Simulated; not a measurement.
# C$_{2}$H$_{9}$BFNSi$_{2}$ (SMILES B[Si]1(C)N[Si]1(C)F): what the fields show

The calculation's input:

```
crystal:
  periodic: [false, false, false]
  atoms:
    - { symbol: B, position_ang: [0.2619, -2.307, 0.4413] }
    - { symbol: Si, position_ang: [0.6167, -0.5058, -0.276] }
    - { symbol: C, position_ang: [2.0695, -0.2597, -1.3993] }
    - { symbol: "N", position_ang: [-0.7729, 0.217, -1.0324] }
    - { symbol: Si, position_ang: [-0.5351, 1.2558, 0.3706] }
    - { symbol: C, position_ang: [-1.8999, 1.0822, 1.6465] }
    - { symbol: F, position_ang: [-0.0704, 2.8115, -0.1172] }
    - { symbol: H, position_ang: [0.8842, -3.18, 0.0756] }
    - { symbol: H, position_ang: [-0.6647, -2.3799, 1.2452] }
    - { symbol: H, position_ang: [1.88573, -0.87389, -2.36076] }
    - { symbol: H, position_ang: [2.17222, 0.78127, -1.65768] }
    - { symbol: H, position_ang: [3.00039, -0.67679, -0.94553] }
    - { symbol: H, position_ang: [-0.5817, 0.7623, -1.8881] }
    - { symbol: H, position_ang: [-1.6696, 1.6538, 2.5781] }
    - { symbol: H, position_ang: [-2.0141, -0.0218, 1.9108] }
    - { symbol: H, position_ang: [-2.8449, 1.4813, 1.2424] }
basis:
  gaussian: { orbitals: "6-31G*" }
hamiltonian:
  xc: pbe0
  dispersion: d4
relax:
  f_tol: 0.015
  max_steps: 40
output:
  orbitals: {}
```

Launched as:

```sh
dft run input.yaml --threads 2 --pin off --max-ram 3072MiB --backend cpu --events-out ev --progress --plain --runs-dir out
```

The fields are those of the relaxed geometry.

Method: RKS PBE0-D4/6-31G* in the program.

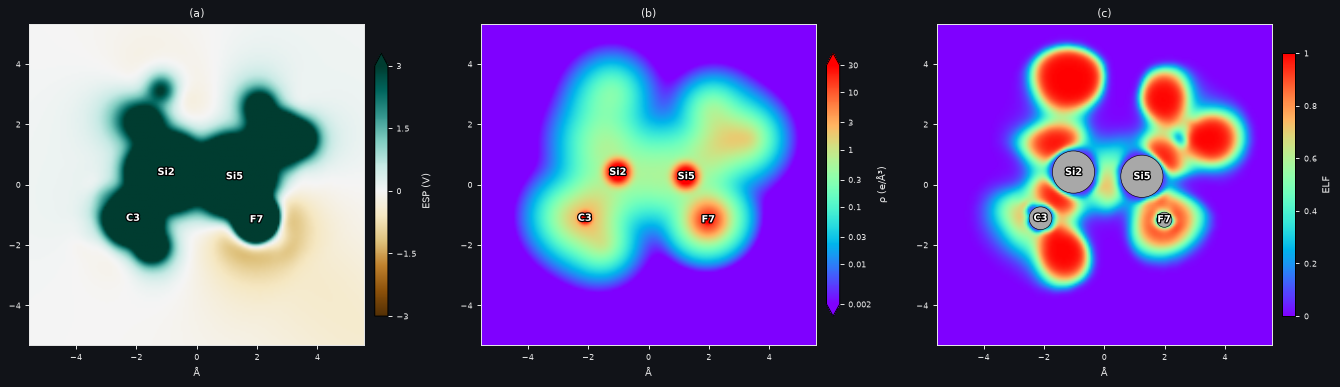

Figure 1. (a) molecular electrostatic potential; (b) total electron density; (c) ELF on the plane of atoms Si2, Si5 and F7. Grey discs cover the atomic cores in the ELF map.

What does the map show?

Answer. The plane passes through Si, C and F nuclei.
Si–F (1.62 Å): ρ at the midpoint is about 1 e/Å³; the ELF peaks at about 0.85 in the valence shell of F, 0.5 Å from its nucleus, and is about 0.45 at the midpoint.
C–Si (1.88 Å): ρ is about 0.94 e/Å³ halfway; the ELF peaks at about 0.95 between the atoms (localised, covalent bonding).
Si–Si (2.27 Å): ρ is about 0.54 e/Å³ halfway; the ELF peaks at about 0.65 between the atoms.
The ELF also peaks beside F7, away from the bonds: lone-pair regions.
In this plane, outside the dense part of the molecule, the potential is most negative (−1.2 V) near F7.

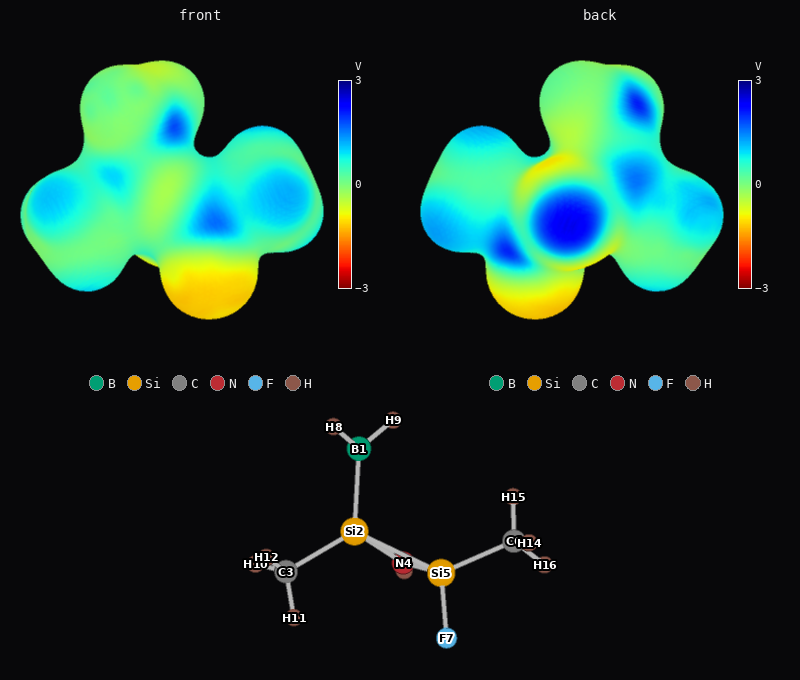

Figure 2. The electrostatic potential painted on the density surface at 0.004 e/bohr³, seen from the front and from behind; red is negative and blue positive. The bare structure is drawn below in the same view.

Describe the electrostatic potential map.

Answer. The most negative region (about −1.2 V, or −28 kcal/mol for a unit charge) lies over F7, the most positive (about +2.3 V, or +53 kcal/mol for a unit charge) over H13.

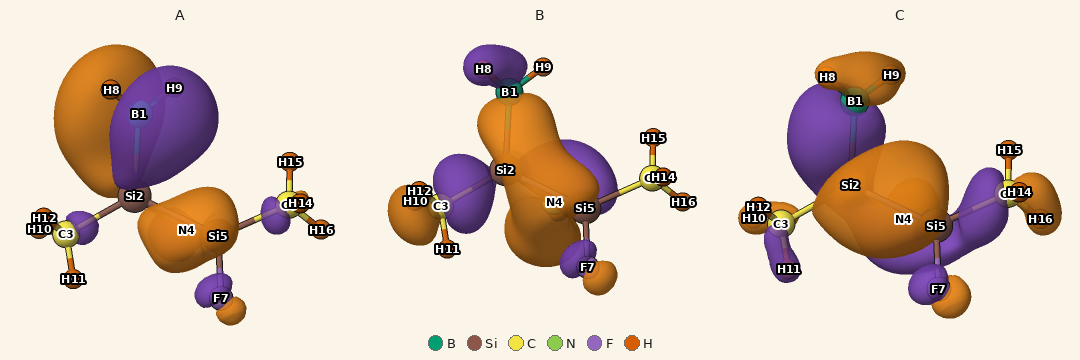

Figure 3. Three frontier orbitals at ±0.08 Å⁻³ᐟ² (orange and purple are the two phases), in no order.

Order the three orbitals by energy and name them.

Answer. B is the HOMO−1 (−7.30 eV). Its weight (Hirshfeld) is mainly on N4 (about 40 %), Si2 (about 15 %), Si5 (about 10 %), C3 (about 10 %) and B1 (about 5 %). C is the HOMO (−6.37 eV). Its weight (Hirshfeld) is mainly on Si2 (about 30 %), Si5 (about 25 %), B1 (about 15 %) and N4 (about 10 %). A is the LUMO (−1.89 eV). Its weight (Hirshfeld) is mainly on B1 (about 55 %), Si2 (about 15 %) and Si5 (about 10 %).

What is the HOMO–LUMO gap?

Answer. 4.48 eV between the orbital energies.

The PBE0-D4/6-31G* relaxation behind this (16 atoms in its input) took 1.8 min (wall time) on 2 threads of Arm Neoverse V1, with a peak memory of 0.4 GiB. The host was shared with other jobs. The program was a development build.
